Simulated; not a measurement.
## Electronic structure of GaH2OP2 (doublet) in real space

Input file:

```
crystal:
  periodic: [false, false, false]
  atoms:
    - symbol: Ga
      position_ang: [2.596686, 0.123214, 0.669031]
    - symbol: O
      position_ang: [0.820454, 0.596728, 0.576322]
    - symbol: P
      position_ang: [-0.714069, 1.043016, 0.985566]
    - symbol: P
      position_ang: [-0.465966, 2.846135, 2.203770]
    - symbol: H
      position_ang: [-1.162476, 1.691413, -0.238165]
    - symbol: H
      position_ang: [-1.895530, 3.066172, 2.114504]
basis:
  gaussian:
    orbitals: def2-TZVPD
magnetization:
  spin_polarized: true
  initial_magnetization: 1
output: {forces: true, orbitals: {seedname: orbitals}}
hamiltonian:
  xc: pbe0
```

Launched as:

```sh
dft run input.yaml --threads 2 --pin off --max-ram 4350MiB --events-out events.jsonl --progress --plain --runs-dir runs
```

Geometry: PBE-D3(BJ)/def2-SVP.

These are results of isolated molecule in a Gaussian basis; Kohn-Sham density functional theory, functional PBE0, not measurements.

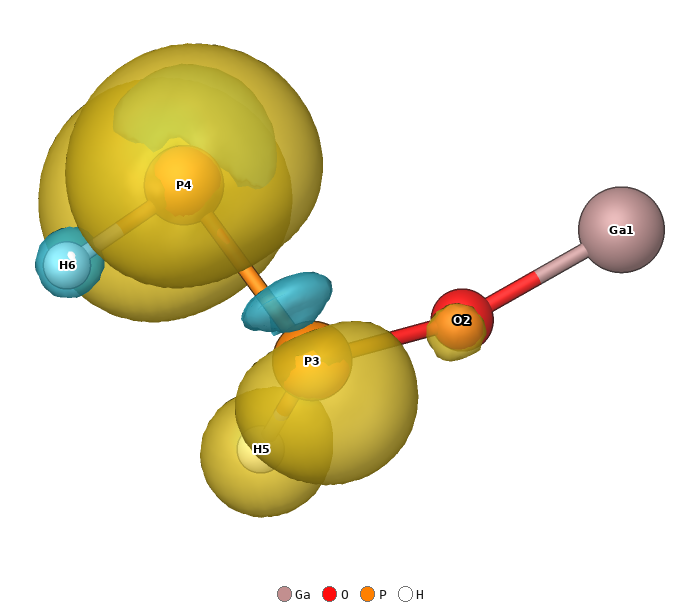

Figure 1. Isosurfaces of the spin density (α minus β) at +0.015 (yellow) and −0.015 e/Å³ (cyan), seen across its widest extent.

Q: Describe the spin distribution.

A: The unpaired spin (1 electron) lies mostly on P4 (about 0.8) and P3 (about 0.1), in electrons by Hirshfeld's partition.

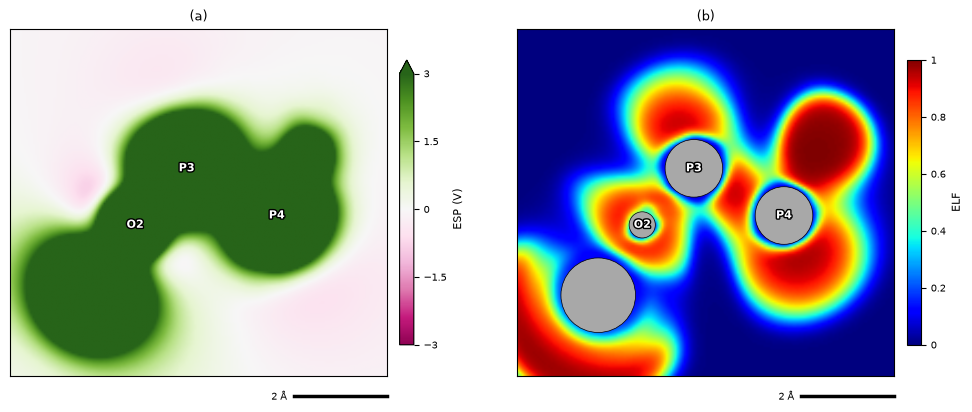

Figure 2. (a) molecular electrostatic potential; (b) ELF on the plane of atoms O2, P3 and P4. Grey discs cover the atomic cores in the ELF map.

Q: What does the map show?

A:
- Atoms in the plane: O and P.
- P–O (1.65 Å): the ELF peaks at about 0.85 between the atoms, as expected for a polar covalent bond.
- P–P (2.19 Å): the ELF peaks at about 0.90 between the atoms (a shared electron pair).
- The ELF also peaks beside P4, O2 and P3, away from the bonds: non-bonding electrons, paired or unpaired.
- In this plane, outside the dense part of the molecule, the potential is most negative (−0.8 V) near O2.

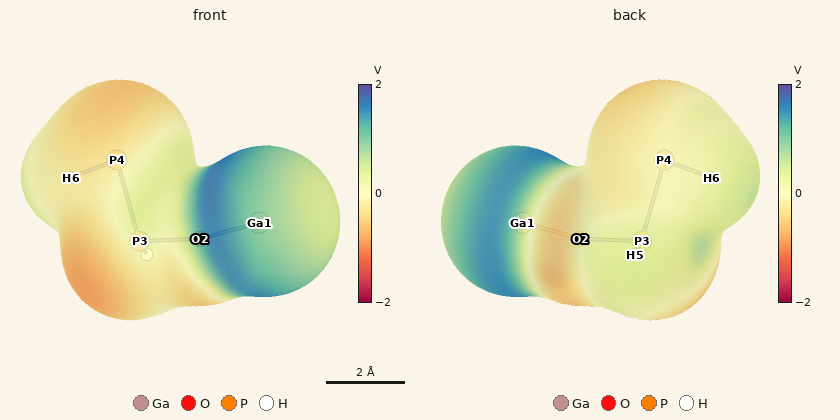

Figure 3. The electrostatic potential painted on the density surface at 0.002 e/bohr³, seen from the front and from behind; red is negative and blue positive.

Q: Which sites attract a positive test charge, and which a negative one?

A: A positive charge is drawn to the negative regions and a negative charge to the positive ones. The most negative region (about −0.9 V) lies over P3, the most positive (about +1.7 V) over Ga1.

Q: How polar is the molecule by this calculation?

A: Its dipole moment is 2.00 D.

Cost: the run behind this (6 atoms in its input) took 13 s on 2 threads of Intel Xeon Platinum 8259CL (Skylake/Cascade Lake). The host was shared, so the time is rough. The program was a development build.
